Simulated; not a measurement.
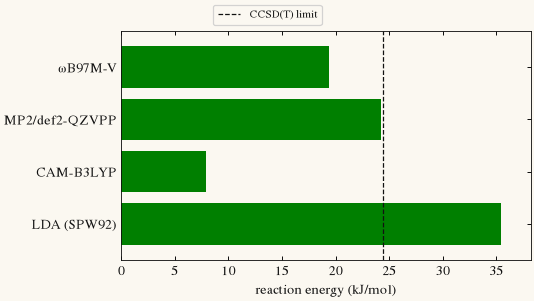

Electronic reaction energy of SnSi₂H₈ ([SiH3][SiH2][SnH3]) + H₂O (O) → SnH₄O ([OH][SnH3]) + Si₂H₆ ([SiH3][SiH3]) (SMILES in brackets) at several levels (functionals in def2-TZVPP unless a basis is named), isolated molecules at PBE0-D4 triple-zeta geometries, minima by their frequencies, no zero-point or thermal terms. The line is frozen-core CCSD(T) at the basis limit (MP2 extrapolated from triple and quadruple zeta, plus CCSD(T) less MP2 in a smaller set). No dispersion term is added to CAM-B3LYP. The distance of MP2/def2-QZVPP to the limit includes basis error. Core potentials past Kr.

> What range do the values span, the line included?

From 7.9 kJ/mol (CAM-B3LYP) to 35.4 kJ/mol (LDA (SPW92)).

> What do zero-point energy and temperature add?

Zero-point change −3.9 kJ/mol; at 298.15 K and 1 bar the CCSD(T) limit plus thermal terms gives an enthalpy of reaction of 16.8 and a free energy of 19.4 kJ/mol (harmonic PBE0-D4 modes, ideal gas).

Note: outer-core shells are correlated without core-valence functions, which makes the correlated values less sure; spin-orbit coupling is left out, and with Sn it can shift these values.
